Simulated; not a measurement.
**C$_{2}$H$_{5}$ClGeO: density, localisation and related maps**

| atom | x (Å) | y (Å) | z (Å) |
| --- | --- | --- | --- |
| C | -1.1215 | -1.0057 | -0.1942 |
| Ge | 0.4422 | -0.1297 | 0.5554 |
| Cl | 2.2146 | -1.3456 | 0.1841 |
| C | 0.7794 | 1.6126 | -0.3593 |
| O | -0.1195 | 2.3706 | -0.5116 |
| H | -1.9690 | -0.3195 | -0.1610 |
| H | -0.9348 | -1.2842 | -1.2312 |
| H | -1.3678 | -1.9035 | 0.3724 |
| H | 0.3625 | 0.0905 | 2.0650 |
| H | 1.7969 | 1.8635 | -0.7166 |

Level of theory: RHF/def2-SVP.

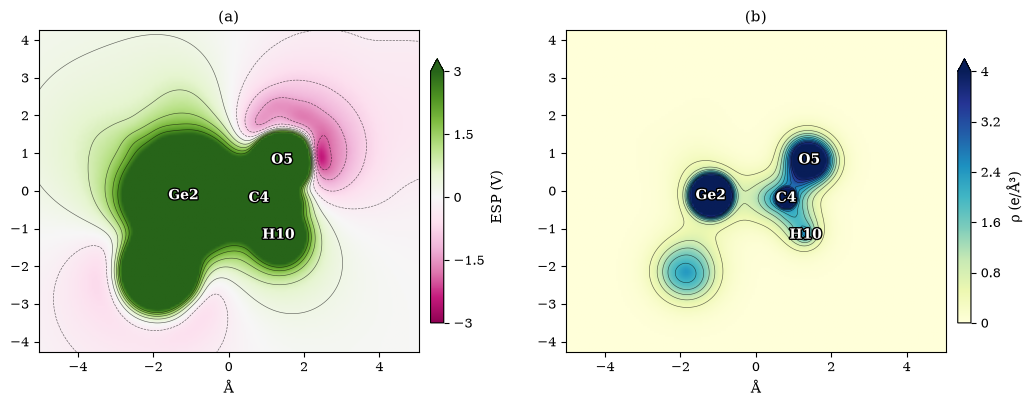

Figure 1. (a) molecular electrostatic potential; (b) total electron density on the plane of atoms Ge2, C4 and H10.

### Describe what can be read from this map.

The section cuts through Ge, C, O and H sites.
C–O (1.19 Å): ρ at the midpoint is about 3.6 e/Å³.
C–H (1.11 Å): ρ is about 2 e/Å³ halfway.
C–Ge (2.00 Å): the density is about 0.89 e/Å³ at the midpoint.
In this plane, outside the dense part of the molecule, the potential is most negative (−2.2 V) near O5.

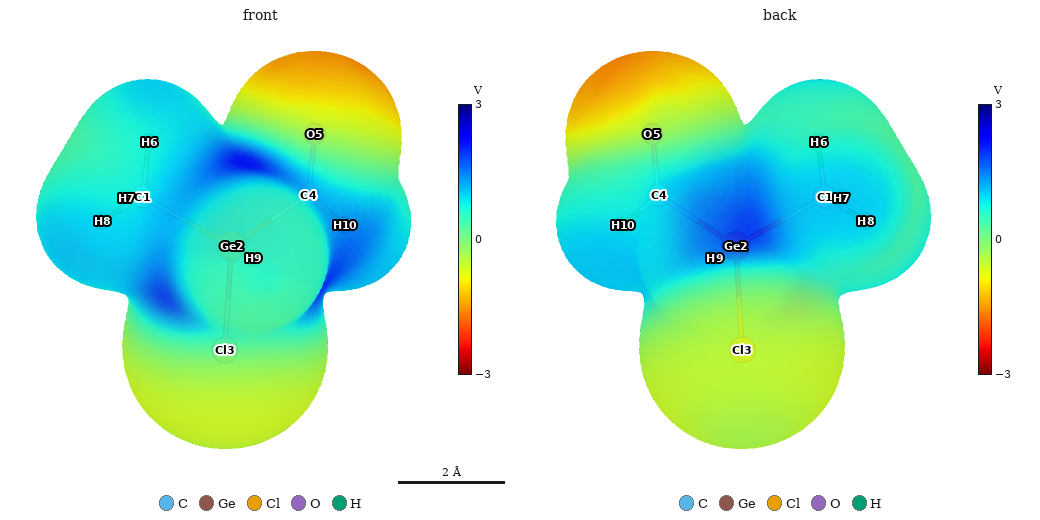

Figure 2. The electrostatic potential painted on the density surface at 0.002 e/bohr³, seen from the front and from behind; red is negative and blue positive.

### Where is the surface potential most negative and most positive?

The most negative region (about −1.5 V, or −35 kcal/mol for a unit charge) lies over O5, the most positive (about +2.0 V, or +46 kcal/mol for a unit charge) over Ge2. O5 is a likely acceptor of a hydrogen bond.

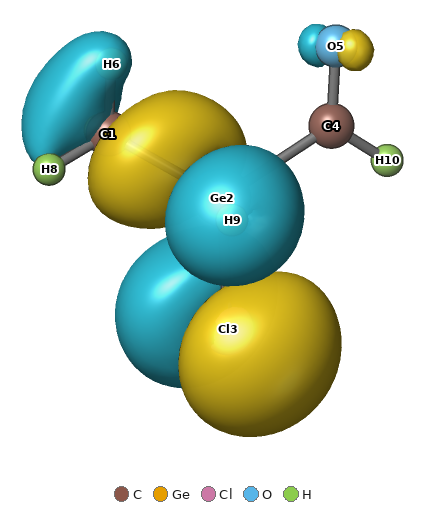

Figure 3. The HOMO−1 at ±0.08 Å⁻³ᐟ² (yellow and cyan are the two phases), seen across its widest extent.

### Where does this orbital lie, and at what energy?

By Hirshfeld shares it lies mainly on Cl3 (about 60 %), Ge2 (about 15 %), C1 (about 15 %) and H9 (about 10 %). Its energy is −11.91 eV.

Timing: the run behind this (10 atoms in its input) needed 81 s of wall time on 2 threads of Arm Neoverse N1, with a peak memory of 0.28 GiB. Command: `dft run input.yaml --threads 2 --pin off --max-ram 3072MiB --backend cpu --events-out ev --progress --plain --runs-dir out`. The host was shared, and the program was a development build.
